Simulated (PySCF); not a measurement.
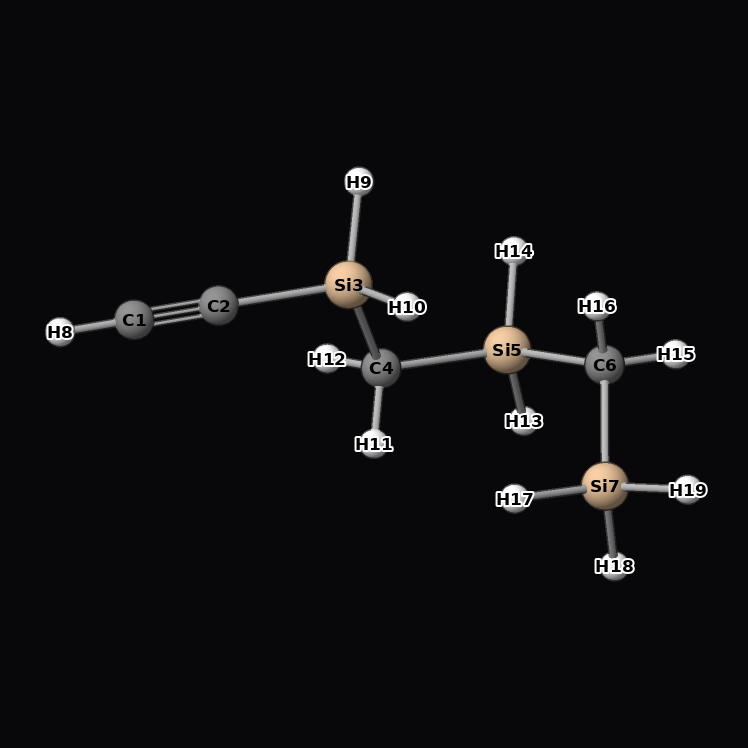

The questions are on isotropic NMR shieldings of the H atoms. The computed structure is the end point of a GFN2-xTB optimisation. No frequency run is at hand to confirm it as a minimum. Method: GIAO PBE0/pcSseg-1 NMR shielding, non-relativistic, gas phase (PySCF 2.14.0).

List the isotropic NMR shieldings of the H atoms.

```csv
atom,σ (ppm)
H8,29.78
H9,27.27
H10,27.22
H11,31.42
H12,31.62
H13,27.25
H14,27.22
H15,31.95
H16,32.00
H17,27.76
H18,27.84
H19,27.62
```

The geometry is semi-empirical. Around Si such bond lengths and angles can be off by a tenth of an ångström or more and by several degrees, and values that hang on the shape move with them.

The PBE0/pcSseg-1 NMR shielding run behind this (19 atoms in its input) took 38 s (wall time) on one thread of Arm Neoverse V1, with a peak memory of 0.84 GiB. The host was shared, so the time is rough.
